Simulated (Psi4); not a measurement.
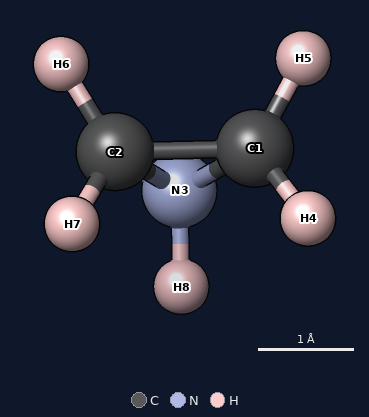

Figure 1. The structure as given in the input (ball-and-stick view, seen at a tilt; atoms are numbered from 1 in the order of the input). Bond lengths as drawn: C–C 1.47 Å, C–H 1.08 to 1.09 Å, C–N 1.46 Å and H–N 1.01 Å.

# Single-point calculation, with input and output: C2H5N

System: C2H5N (aziridine), SMILES C1CN1.
Method: wB97M-V/6-31G*, RKS (Psi4 1.11).

The geometry comes from this level: PBE0-D4/def2-TZVP.

Input (input.inp)
```
memory 1.6 GB

molecule {
  0 1
  C     -0.441950     0.372860    -0.526630
  C      0.701820     0.041300     0.342680
  N     -0.646410    -0.379240     0.705850
  H     -0.523890    -0.146250    -1.476300
  H     -0.850360     1.377350    -0.521460
  H      1.130680     0.803020     0.984310
  H      1.406100    -0.705720    -0.009460
  H     -0.775990    -1.363310     0.501020
  symmetry c1
}

set {
  basis 6-31G*
  puream true
  scf_type pk
  dft_radial_points 99
  dft_spherical_points 590
  d_convergence 1e-05
  e_convergence 1e-05
}

result, w = energy("wb97m-v", return_wfn=True)
```

Run as:
```bash
psi4 input.inp input.out -n 1
```

The program's output
```
Psi4 1.11 release

   => Loading Basis Set <=

    Name: 6-31G*
    Role: ORBITAL
    Keyword: BASIS

         ---------------------------------------------------------
                                   SCF
                              RKS Reference
                        1 Threads,   1525 MiB Core
         ---------------------------------------------------------

  ==> Geometry <==

    Molecular point group: c1
    Full point group: C1

    Geometry (in Angstrom), charge = 0, multiplicity = 1:

       Center              X                  Y                   Z               Mass
    ------------   -----------------  -----------------  -----------------  -----------------
         C           -0.313152622386     0.381590709968    -0.692762217186    12.000000000000
         C            0.830617377614     0.050030709968     0.176547782814    12.000000000000
         N           -0.517612622386    -0.370509290032     0.539717782814    14.003074004430
         H           -0.395092622386    -0.137519290032    -1.642432217186     1.007825032230
         H           -0.721562622386     1.386080709968    -0.687592217186     1.007825032230
         H            1.259477377614     0.811750709968     0.818177782814     1.007825032230
         H            1.534897377614    -0.696989290032    -0.175592217186     1.007825032230
         H           -0.647192622386    -1.354579290032     0.334887782814     1.007825032230

  Running in c1 symmetry.

  Rotational constants: A =      0.77612  B =      0.71500  C =      0.45512 [cm^-1]
  Rotational constants: A =  23267.47811  B =  21435.12506  C =  13644.12993 [MHz]
  Nuclear repulsion =   76.577779518895539

  Charge       = 0
  Multiplicity = 1
  Electrons    = 24
  Nalpha       = 12
  Nbeta        = 12

  ==> Algorithm <==

  SCF Algorithm Type is PK.
  DIIS enabled.
  MOM disabled.
  Fractional occupation disabled.
  Guess Type is SAD.
  Energy threshold   = 1.00e-05
  Density threshold  = 1.00e-05
  Integral threshold = 1.00e-12

  ==> Primary Basis <==

  Basis Set: 6-31G*
    Blend: 6-31G*
    Number of shells: 28
    Number of basis functions: 52
    Number of Cartesian functions: 55
    Spherical Harmonics?: true
    Max angular momentum: 2

  ==> DFT Potential <==

   => LibXC <=

    Version 7.1.2

   => Composite Functional: WB97M-V <=

    wB97M-V Hyb-GGA Exchange-Correlation Functional

    Deriv               =              1
    GGA                 =           TRUE
    Meta                =           TRUE

    Exchange Hybrid     =           TRUE
    MP2 Hybrid          =          FALSE

   => Exchange-Correlation Functionals <=

    1.0000   wB97M-V exchange-correlation functional

   => Exact (HF) Exchange <=

    0.8500            HF,LR [omega = 0.3000]
    0.1500               HF

   => LibXC Density Thresholds  <==

    XC_HYB_MGGA_XC_WB97M_V:  1.00E-13

   => VV10 Non-Local Parameters <=

    VV10 B              =     6.0000E+00
    VV10 C              =     1.0000E-02

   => Molecular Quadrature <=

    Radial Scheme          =       TREUTLER
    Pruning Scheme         =           NONE
    Nuclear Scheme         =       TREUTLER

    Blocking Scheme        =         OCTREE
    BS radius alpha        =              1
    Pruning alpha          =              1
    Radial Points          =             99
    Spherical Points       =            590
    Total Points           =         440090
    Total Blocks           =           3144
    Max Points             =            256
    Max Functions          =             52
    Weights Tolerance      =       1.00E-15

  ==> Integral Setup <==

  Using in-core PK algorithm.
   Calculation information:
      Number of atoms:                   8
      Number of AO shells:              28
      Number of primitives:             65
      Number of atomic orbitals:        55
      Number of basis functions:        52

      Integral cutoff                 1.00e-12
      Number of threads:                 1

  Performing in-core PK
  Using 2850393 doubles for integral storage.
  We computed 82607 shell quartets total.
  Whereas there are 82621 unique shell quartets.

  Computing range-separated integrals for PK
  We computed 82607 wK shell quartets total.
  Whereas there are 82621 wK unique shell quartets.

  ==> DiskJK: Disk-Based J/K Matrices <==

    J tasked:                  Yes
    K tasked:                  Yes
    wK tasked:                 Yes
    Omega:               3.000E-01
    Memory [MiB]:               55
    Schwarz Cutoff:          1E-12

  Cached 50.0% of DFT collocation blocks in 0.782 [GiB].

  Minimum eigenvalue in the overlap matrix is 7.1288903780E-03.
  Reciprocal condition number of the overlap matrix is 1.3665538393E-03.
    Using symmetric orthogonalization.

  ==> Pre-Iterations <==

  SCF Guess: Superposition of Atomic Densities via on-the-fly atomic UHF (no occupation information).

   -------------------------
    Irrep   Nso     Nmo
   -------------------------
     A         52      52
   -------------------------
    Total      52      52
   -------------------------

  ==> Iterations <==

                        Total Energy        Delta E     RMS |[F,P]|

   @RKS iter SAD:  -133.47663019178049   -1.33477e+02   0.00000e+00
   @RKS iter   1:  -133.74516683164947   -2.68537e-01   8.48381e-03 DIIS/ADIIS
   @RKS iter   2:  -133.78942994800269   -4.42631e-02   6.93426e-03 DIIS/ADIIS
   @RKS iter   3:  -133.84718895769220   -5.77590e-02   7.70269e-04 DIIS/ADIIS
   @RKS iter   4:  -133.84784554699360   -6.56589e-04   3.09493e-04 DIIS/ADIIS
   @RKS iter   5:  -133.84797238957461   -1.26843e-04   6.41012e-05 DIIS
   @RKS iter   6:  -133.84797978787481   -7.39830e-06   7.10837e-06 DIIS
  Energy and wave function converged.

  ==> Post-Iterations <==

   Electrons on quadrature grid:
      Ntotal   =   23.9999984102 ; deviation = -1.590e-06

    Orbital Energies [Eh]
    ---------------------

    Doubly Occupied:

       1A    -14.505641     2A    -10.371017     3A    -10.370810
       4A     -1.078236     5A     -0.770230     6A     -0.725973
       7A     -0.624978     8A     -0.569155     9A     -0.468508
      10A     -0.437613    11A     -0.428096    12A     -0.340595

    Virtual:

      13A      0.167282    14A      0.212997    15A      0.228778
      16A      0.238700    17A      0.250871    18A      0.313322
      19A      0.330001    20A      0.371476    21A      0.569593
      22A      0.660439    23A      0.676800    24A      0.693770
      25A      0.754648    26A      0.792400    27A      0.841690
      28A      0.900180    29A      0.917217    30A      0.926278
      31A      1.005127    32A      1.018520    33A      1.030064
      34A      1.032890    35A      1.052112    36A      1.382282
      37A      1.486343    38A      1.587204    39A      1.782531
      40A      1.896340    41A      1.935687    42A      2.056117
      43A      2.070765    44A      2.152628    45A      2.230130
      46A      2.376994    47A      2.385910    48A      2.538061
      49A      2.577042    50A      2.599818    51A      2.726046
      52A      2.924120

    Final Occupation by Irrep:
              A
    DOCC [    12 ]
    NA   [    12 ]
    NB   [    12 ]

  @RKS Final Energy:  -133.84797978787481

   => Energetics <=

    Nuclear Repulsion Energy =             76.5777795188955395
    One-Electron Energy =                -330.9708020940377651
    Two-Electron Energy =                 134.1247191058615158
    DFT Exchange-Correlation Energy =     -13.6746823474574093
    Empirical Dispersion Energy =           0.0000000000000000
    VV10 Nonlocal Energy =                  0.0950060288633020
    Total Energy =                       -133.8479797878748059

Computation Completed

Properties will be evaluated at   0.000000,   0.000000,   0.000000 [a0]

Properties computed using the SCF density matrix

 Multipole Moments:

 ------------------------------------------------------------------------------------
     Multipole            Electronic (a.u.)      Nuclear  (a.u.)        Total (a.u.)
 ------------------------------------------------------------------------------------

 L = 1.  Multiply by 2.5417464519 to convert [e a0] to [Debye]
 Dipole X            :         -0.6282143            0.9675909            0.3393766
 Dipole Y            :         -0.2830641            0.0092730           -0.2737911
 Dipole Z            :          0.7185971           -1.2695430           -0.5509459
 Magnitude           :                                                    0.7026232

 ------------------------------------------------------------------------------------

	total time  =         82 seconds =       1.37 minutes

    Psi4 run time: 0:01:21.96
```

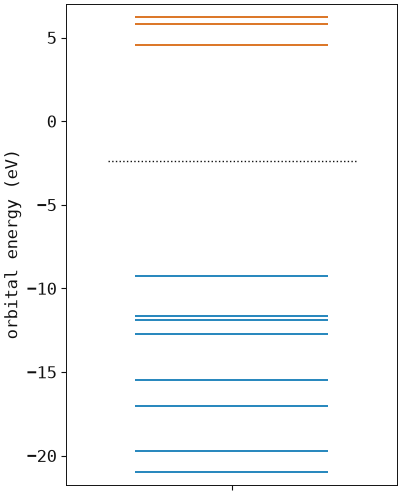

Figure 2. Orbital energies near the frontier; the dotted line parts filled from empty levels, and levels within 0.02 eV of each other stand side by side. Highest filled −9.27 eV, lowest empty 4.55 eV, 13.82 eV apart.

Key numbers

```json
{"quantity": "outcome", "value": "converged"}
{"quantity": "total energy", "value": "−133.847980 hartree"}
{"quantity": "basis functions", "value": "52"}
{"quantity": "HOMO", "value": "−9.27 eV"}
{"quantity": "LUMO", "value": "4.55 eV"}
{"quantity": "dipole moment", "value": "1.79 D"}
{"quantity": "hardware", "value": "1 thread of Intel Xeon @ 2.70GHz, 189 GiB of memory available, shared host"}
{"quantity": "wall time", "value": "84 s"}
{"quantity": "peak memory", "value": "1.1 GiB"}
```
